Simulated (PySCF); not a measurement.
# C5H9NOSi: what the fields show

```yaml
atoms:
  - { symbol: C, position_ang: [-0.8788, -2.1499, -0.1377] }
  - { symbol: C, position_ang: [-0.6872, -0.6879, 0.1121] }
  - { symbol: C, position_ang: [0.2622, -0.3949, 1.2042] }
  - { symbol: N, position_ang: [1.3280, 0.2553, 1.1434] }
  - { symbol: Si, position_ang: [2.2150, 1.0961, -0.0690] }
  - { symbol: C, position_ang: [-1.3235, 0.2535, -0.6002] }
  - { symbol: C, position_ang: [-1.2381, 1.6858, -0.3509] }
  - { symbol: O, position_ang: [-1.7688, 2.5249, -1.0359] }
  - { symbol: H, position_ang: [0.0771, -2.6156, -0.3777] }
  - { symbol: H, position_ang: [-1.2607, -2.6345, 0.7609] }
  - { symbol: H, position_ang: [-1.5733, -2.3210, -0.9558] }
  - { symbol: H, position_ang: [0.0088, -0.8715, 2.1578] }
  - { symbol: H, position_ang: [1.6147, 1.2293, -1.4010] }
  - { symbol: H, position_ang: [2.4142, 2.4030, 0.5469] }
  - { symbol: H, position_ang: [3.4418, 0.3061, -0.1434] }
  - { symbol: H, position_ang: [-1.9865, -0.0337, -1.4075] }
  - { symbol: H, position_ang: [-0.6518, 1.9668, 0.5438] }
```

Geometry: GFN2-xTB.

Method: PBE0/pcSseg-1, SCF density, gas phase, non-relativistic (PySCF 2.14.0).

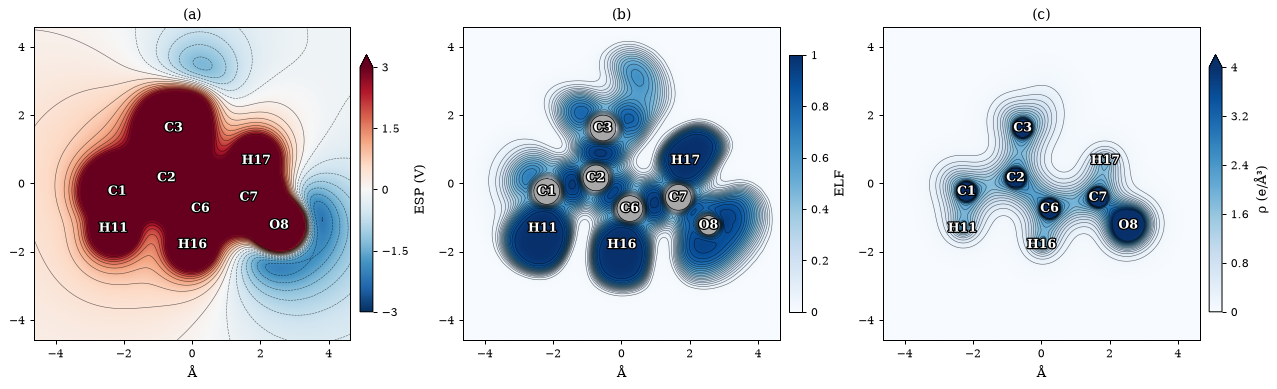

Figure 1. (a) electrostatic potential; (b) electron localisation function; (c) electron density on the plane of atoms C2, C6 and H16. Grey discs cover the atomic cores in the ELF map.

**What does the map show?**

- The section cuts through C, O and H sites.
- C–O (1.21 Å): the density is about 3.3 e/Å³ at the midpoint; the ELF peaks at about 0.85 between the atoms; a short, multiple covalent bond.
- C–C (1.34 Å): ρ is about 2.3 e/Å³ halfway; the ELF peaks at about 0.95 between the atoms: a multiple bond.
- C–H (1.08 Å): ρ at the midpoint is about 2 e/Å³; the ELF climbs to about 1 towards the hydrogen, as it does in any bond to H; an ordinary covalent bond to hydrogen.
- C–C (1.46 Å): ρ at the midpoint is about 1.9 e/Å³; the ELF peaks at about 0.95 between the atoms (a covalent bond).
- The ELF also peaks beside O8, away from the bonds: lone-pair regions.
- In this plane, outside the dense part of the molecule, the potential is most negative (−2.1 V) near O8.

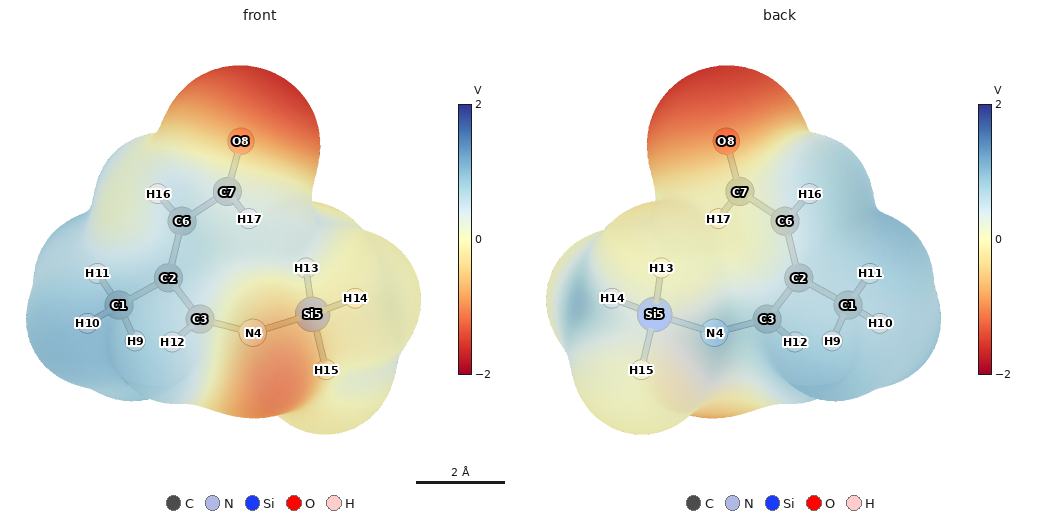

Figure 2. The molecular electrostatic potential painted on the density surface at 0.001 e/bohr³, seen from the front and from behind; red is negative and blue positive.

**Which sites attract a positive test charge, and which a negative one?**

A positive charge is drawn to the negative regions and a negative charge to the positive ones. The most negative region (about −1.6 V) lies over O8, the most positive (about +1.1 V) over Si5, H10 and H12. O8 is a likely acceptor of a hydrogen bond.

Time and hardware: the PBE0/pcSseg-1 NMR shielding run behind this (17 atoms in its input) took 84 s of wall time on one thread of AMD EPYC, with a peak memory of 0.89 GiB. The host was shared, so the time is rough.
